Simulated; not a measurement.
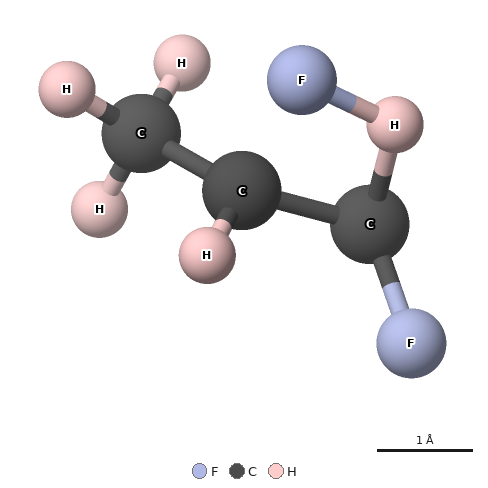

Starting structure of C3H6F2. A ball-and-stick model, seen from a free direction.

The reaction that was planned forms F1–H8 and breaks F1–C2, C5–H8 (atoms numbered from 1 in input order).

Computed with RKS PBE0-D4/def2-SVP.

Input file:
```yaml
crystal:
  periodic: [false, false, false]
  atoms:
    - {symbol: F, position_ang: [-1.105300, 0.406000, 1.230200]}
    - {symbol: C, position_ang: [0.124700, -0.158400, 0.424800]}
    - {symbol: C, position_ang: [-0.398000, -1.155000, -0.556900]}
    - {symbol: H, position_ang: [0.752100, -0.572900, 1.212000]}
    - {symbol: C, position_ang: [0.511200, 1.228800, -0.036200]}
    - {symbol: F, position_ang: [1.725500, 1.642500, 0.490400]}
    - {symbol: H, position_ang: [0.535300, 1.389900, -1.109500]}
    - {symbol: H, position_ang: [-0.604300, 1.427000, 0.764800]}
    - {symbol: H, position_ang: [-1.090600, -0.681500, -1.248800]}
    - {symbol: H, position_ang: [0.447700, -1.547500, -1.117400]}
    - {symbol: H, position_ang: [-0.898300, -1.979000, -0.053600]}
basis:
  gaussian: {orbitals: def2-SVP}
hamiltonian: {xc: pbe0, dispersion: d4}
relax: {f_tol: 0.08, max_steps: 120, escape_saddle: false, constraints: [{distance: [0, 7]}, {distance: [0, 1]}, {distance: [4, 7]}]}
```

Q: Where does the constrained relaxation end?

A: The largest move after the best rigid fit is that of H8, 0.072 Å. Largest moves by element: H 0.072 Å, F 0.048 Å, C 0.032 Å. Near-neighbour distances that change, for instance: C2–C5 1.512 → 1.483 Å, C5–F6 1.387 → 1.367 Å, C2–H4 1.089 → 1.098 Å. Among the angles between lasting bonds that change: H7–C5–H8 124.6° → 120.7°, F6–C5–H7 108.2° → 110.5°. The optimiser took 4 steps.

The structure at the end:

```xyz
11

F    -1.0956    0.3752    1.2454
C     0.1447   -0.1452    0.4264
C    -0.4028   -1.1354   -0.5468
H     0.7945   -0.5579    1.2097
C     0.5358    1.2102   -0.0298
F     1.6998    1.6729    0.5175
H     0.5315    1.3692   -1.1187
H    -0.6222    1.3779    0.7158
H    -1.0839   -0.6469   -1.2590
H     0.4369   -1.5667   -1.1150
H    -0.9387   -1.9533   -0.0457
```

After the run, drawn alike:

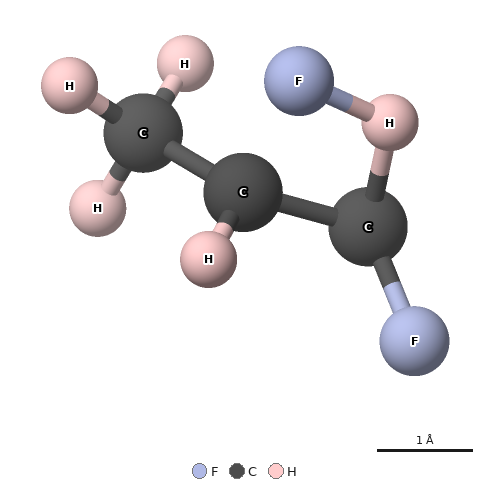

Timing: the PBE0-D4/def2-SVP run behind this (11 atoms in its input) took 4.7 s of wall time on 4 threads (processor not recorded). The program was a development build.
